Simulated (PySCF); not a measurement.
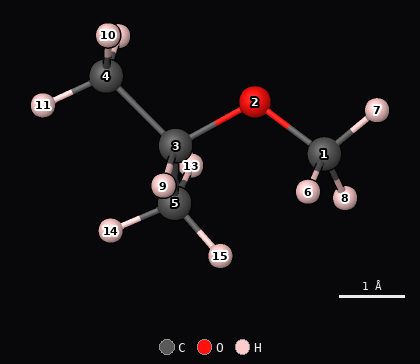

The structure (ball-and-stick view, seen at a tilt; atoms are numbered from 1 in the order of the input).

**Run report: C₄H₁₀O, NMR shielding calculation**

C₄H₁₀O (2-methoxypropane), computed with GIAO PBE0/pcSseg-1 NMR shielding, non-relativistic, gas phase (PySCF 2.14.0).

The geometry comes from this level: GFN2-xTB. Figures and captions count atoms from 1; the log counts them from 0 in places.

**Input**
```
{"job": {"kind": "nmr", "xc": "PBE0", "basis": "pcSseg-1"}, "charge": 0, "multiplicity": 1}
C      2.013349    -0.356001    -0.163310
O      0.906565     0.415487    -0.544743
C     -0.249750     0.251778     0.259814
C     -1.194218     1.393613    -0.103329
C     -0.927562    -1.103860     0.043633
H      2.247685    -0.218005     0.900415
H      2.851178    -0.006075    -0.764306
H      1.860580    -1.424620    -0.354028
H      0.040898     0.340030     1.322177
H     -0.696536     2.347420     0.047466
H     -2.087004     1.355358     0.514209
H     -1.475677     1.313783    -1.149725
H     -1.151082    -1.237119    -1.012016
H     -1.854231    -1.143890     0.609335
H     -0.288607    -1.919909     0.372499
```

The first line tells a small driver script what to run in PySCF; the rest is the geometry in Å.

Machine: 1 CPU thread, shared host.

Launched with:
```bash
OMP_NUM_THREADS=1 python <driver script> task.json out
```

**Log**
```
coarse grid: 11632 points
cycle   1  E = -233.2370922872  dE =  3.580e-01  |g| = 5.874e-01  |ddm| = 3.086e+00
cycle   2  E = -233.1796926209  dE =  5.740e-02  |g| = 8.182e-01  |ddm| = 1.250e+00
cycle   3  E = -233.3071740408  dE = -1.275e-01  |g| = 9.219e-02  |ddm| = 8.154e-01
cycle   4  E = -233.3086609942  dE = -1.487e-03  |g| = 2.912e-02  |ddm| = 7.377e-02
cycle   5  E = -233.3088509786  dE = -1.900e-04  |g| = 3.679e-03  |ddm| = 2.363e-02
cycle   6  E = -233.3088535552  dE = -2.577e-06  |g| = 1.075e-03  |ddm| = 3.507e-03
final grid: 109760 points
cycle   7  E = -233.3508194374  dE = -3.208e-05  |g| = 1.207e-02  |ddm| = 2.471e-02
cycle   8  E = -233.3507954655  dE =  2.397e-05  |g| = 1.674e-02  |ddm| = 1.805e-02
cycle   9  E = -233.3508487171  dE = -5.325e-05  |g| = 1.518e-03  |ddm| = 1.093e-02
cycle  10  E = -233.3508492078  dE = -4.907e-07  |g| = 1.289e-04  |ddm| = 1.436e-03
cycle  11  E = -233.3508492109  dE = -3.049e-09  |g| = 5.720e-05  |ddm| = 1.614e-04
cycle  12  E = -233.3508492116  dE = -6.899e-10  |g| = 1.776e-05  |ddm| = 5.269e-05
```

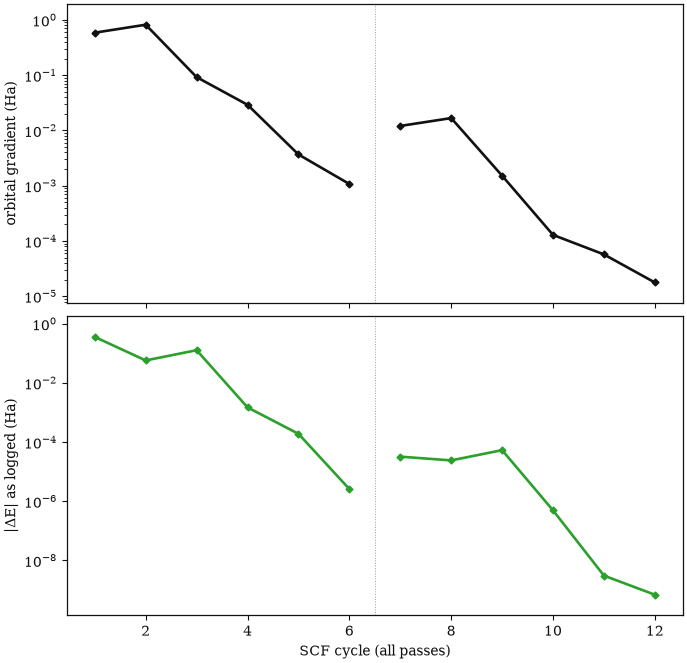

Convergence of the self-consistent field: orbital gradient and size of the energy change against the SCF cycle. The dotted line marks the change from a coarse to the final integration grid. The first 6 cycles use a coarse grid, the final grid takes over at cycle 7, and the field converges after 12 cycles in all.

```
converged SCF energy = -233.3508492116

GIAO shielding tensors (ppm)
atom      isotropic    diamagn.    paramagn.     s11        s22        s33       span
  0 C      128.413     244.638    -116.225     93.477    108.756    183.007     89.530
  1 O      286.573     397.731    -111.158    247.091    278.641    333.985     86.894
  2 C      109.544     244.268    -134.724     84.882     87.615    156.134     71.252
  3 C      160.653     247.501     -86.847    140.670    154.483    186.807     46.138
  4 C      166.284     249.894     -83.609    145.557    165.356    187.941     42.384
  5 H       28.680      29.841      -1.161     24.977     26.218     34.844      9.867
  6 H       27.835      28.795      -0.959     23.795     25.447     34.264     10.469
  7 H       28.055      30.249      -2.194     23.782     26.350     34.034     10.252
  8 H       28.347      32.406      -4.060     26.466     27.134     31.441      4.975
  9 H       30.257      29.906       0.351     26.238     28.008     36.524     10.286
 10 H       30.863      29.914       0.949     26.779     28.772     37.038     10.259
 11 H       30.522      30.385       0.137     27.581     28.818     35.166      7.585
 12 H       30.983      31.145      -0.162     28.091     28.637     36.221      8.131
 13 H       30.942      30.848       0.095     26.948     28.904     36.975     10.028
 14 H       29.929      31.392      -1.462     25.222     29.072     35.494     10.272
```

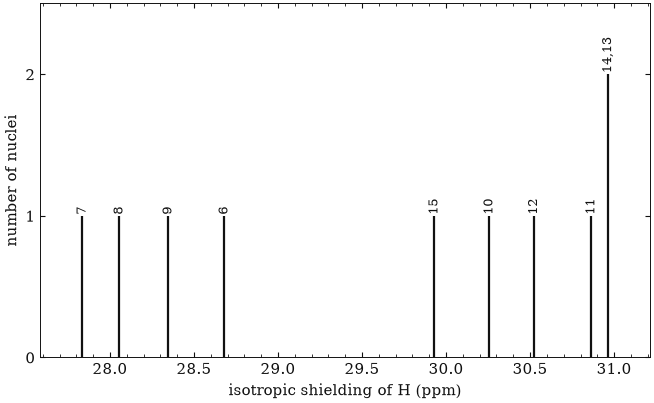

Isotropic shieldings of the hydrogen nuclei in this fixed geometry, labelled by atom number; shielding grows to the right, so chemical shift grows to the left. The least shielded is H7 (27.8 ppm), the most shielded H13 (31.0 ppm).

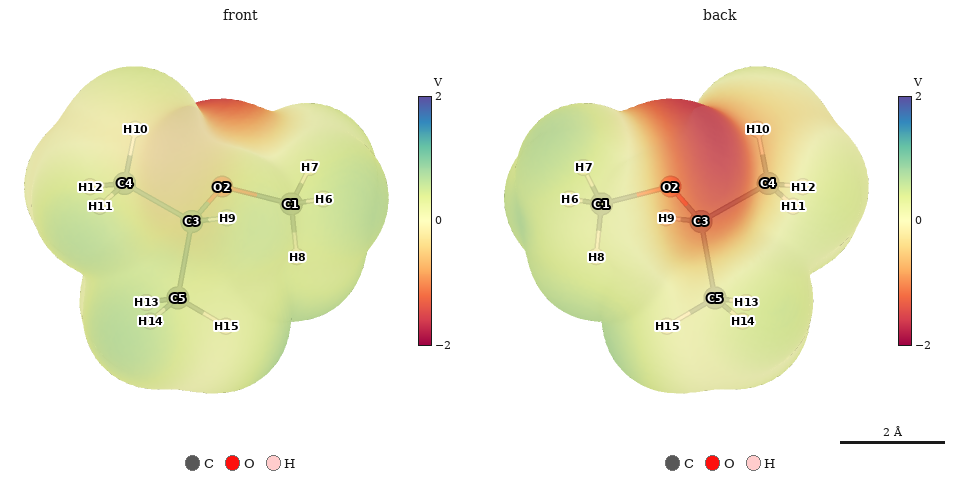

The molecular electrostatic potential painted on the density surface at 0.002 e/bohr³, seen at a tilt and from behind; red is negative and blue positive. Its dipole moment is 1.28 D.

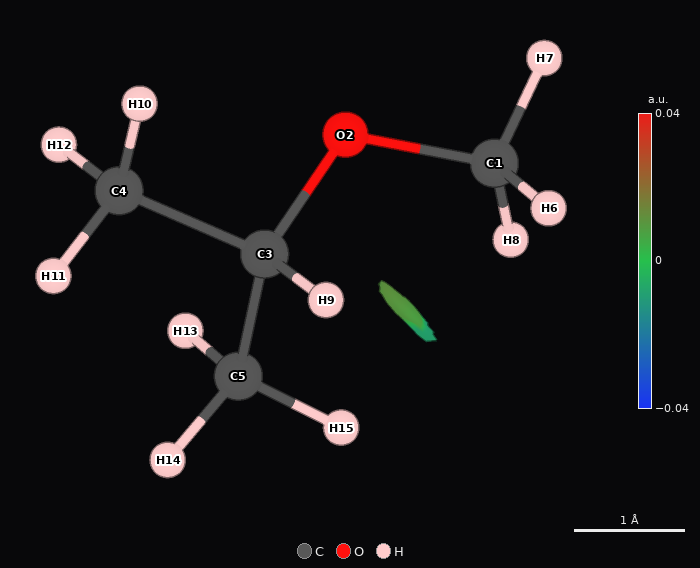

Non-covalent interaction (NCI) plot: the surface where the reduced density gradient is 0.5, for densities under 0.05 a.u., coloured by sign(λ₂)ρ; seen at an oblique angle.

**Results in brief**

- outcome: converged
- total energy: −233.350849 hartree
- HOMO: −7.24 eV
- LUMO: 1.52 eV
- dipole moment: 1.28 D
- isotropic shielding, C: 109.5 to 166.3 ppm
- isotropic shielding, O: 286.6 ppm
- isotropic shielding, H: 27.8 to 31.0 ppm
- wall time: 15 s
- peak memory: 0.66 GiB

Hardware: one thread of Arm Neoverse V2. The machine was shared with other jobs.
